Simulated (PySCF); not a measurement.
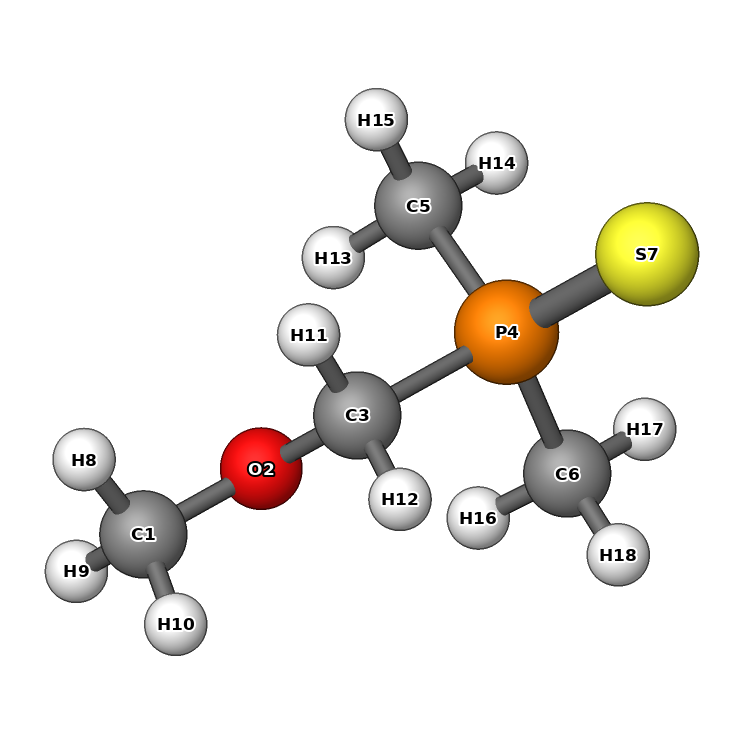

The thickness of each stick grows with its Mayer bond order. The geometry was computed by an optimisation with GFN2-xTB. No frequency run is at hand to confirm it as a minimum. Computed with PBE0/pcSseg-1 (PySCF 2.14.0).

List the Mayer bond orders of C1–O2, C1–H9, C1–H8, O2–C3, C3–P4, C3–H11, P4–C5, P4–S7, C5–H13, C5–H14, C5–H15 (one bond of each equivalent set).

| bond | Mayer order | length (Å) |
| --- | --- | --- |
| C1–O2 | 0.92 | 1.408 |
| C1–H9 | 0.97 | 1.088 |
| C1–H8 | 0.96 | 1.096 |
| O2–C3 | 0.90 | 1.401 |
| C3–P4 | 0.86 | 1.852 |
| C3–H11 | 0.93 | 1.103 |
| P4–C5 | 0.94 | 1.833 |
| P4–S7 | 1.71 | 1.940 |
| C5–H13 | 0.93 | 1.087 |
| C5–H14 | 0.95 | 1.090 |
| C5–H15 | 0.95 | 1.089 |

The geometry is semi-empirical. Around P such bond lengths and angles can be off by a tenth of an ångström or more and by several degrees, and values that hang on the shape move with them.

Timing: the PBE0/pcSseg-1 NMR shielding run behind this (18 atoms in its input) took 29 s of wall time on one thread of Arm Neoverse V1, with a peak memory of 0.84 GiB. The host was shared with other jobs.
